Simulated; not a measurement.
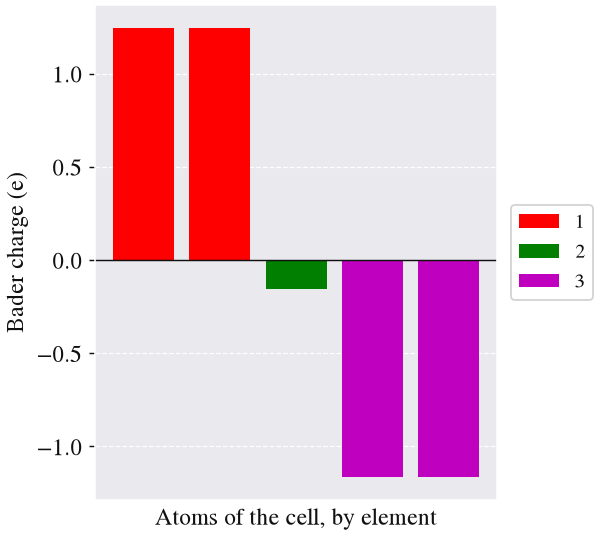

Bader charges of the atoms (positive: electrons lost).

The material is Ca2TiN2, space group P6/mmm, 5 atoms in the cell; a = 6.14 Å, b = 6.14 Å, c = 4.36 Å, α = 90.00°, β = 90.00°, γ = 120.00°.

Computed with an electronic-structure code: DFT PBE, scalar-relativistic, plane waves, PAW, spin-polarised, 6×6×10 k mesh.

Which number is which element?

Answer. 1 is Ca; 2 is Ti; 3 is N. The Bader charges are Ca +1.25 e, Ti −0.16 e and N −1.17 e.

The structure is an invented one, so it need not be a known or stable phase.

The run behind this (5 atoms in its input, 3 SCF iterations) took 2 min (wall time) on one thread of AMD EPYC (Zen 3), with a peak memory of 0.8 GiB. The host was shared with other jobs. The program was a development build.
